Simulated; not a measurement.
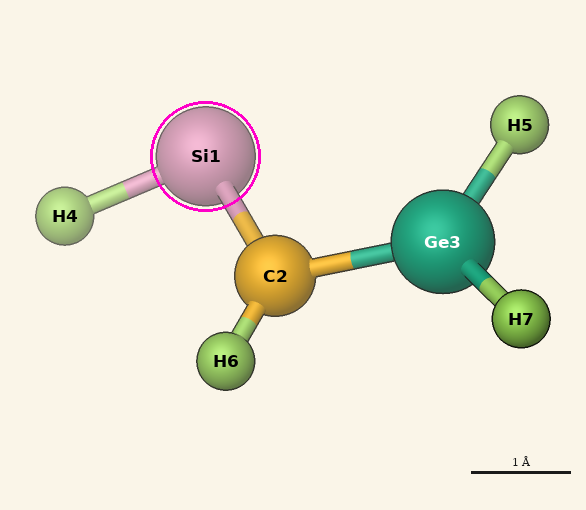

Orthographic view. Distant atoms are faded towards the background colour. The geometry was computed by an optimisation with PBE-D4/def2-SVP. No frequency run is at hand to confirm it as a minimum.

Question: Name the neighbours of the circled atom.

Answer: The circled atom is Si1; it is bonded to C2, H4.

Question: Which atom is nearest the viewer?

Answer: H7, 1.6 Å in front of the mean position.

Question: What is the shortest path along bonds from the circled atom to H7?

Answer: Si1–C2–Ge3–H7, 3 bonds; through space the two are 4.58 Å apart.

Question: Which two atoms are farthest apart in space?

Answer: H4 and H7, 5.53 Å.

Cost: the run behind this (7 atoms in its input) needed 27 s on 2 threads of Arm Neoverse V2. The host was shared with other jobs. The program was a development build.
